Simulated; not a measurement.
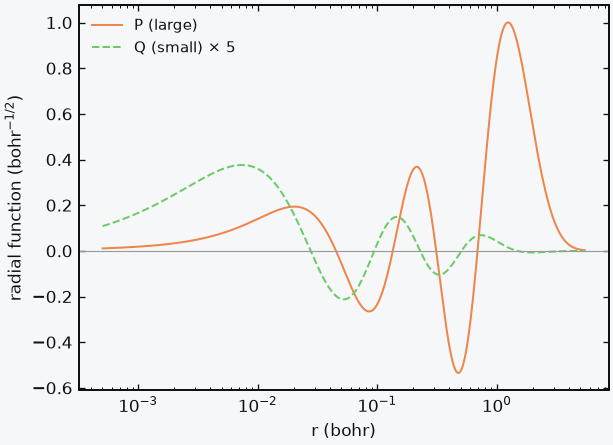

Fm²⁺ (Z = 100, 98 electrons); electrons: [Rn] 5f12 (5f5/2: 6, 5f7/2: 6). Method: Dirac Kohn-Sham, Slater X-alpha with alpha = 0.618, spin-unpolarised, spherical densities, point nucleus; computed with the in-house radial solver.

The plot shows the large and small radial components of one occupied spinor.

### Which spinor (n, l, j) is it?

It is 6p1/2. The spinor has κ = 1: the large component has l = 1 and 4 radial nodes (r = 0.0451, 0.135, 0.311 and 0.690 bohr), the small one has l = 0. The small component carries 0.032 % of the norm; ⟨r⟩ = 1.41 bohr and the eigenvalue is −49.0 eV. The nodes of P give n − l − 1 and its extent picks the shell; Q has as many nodes as P for κ < 0 and one more for κ > 0.

The run behind this needed 0.18 s of wall time on one thread (processor not recorded).
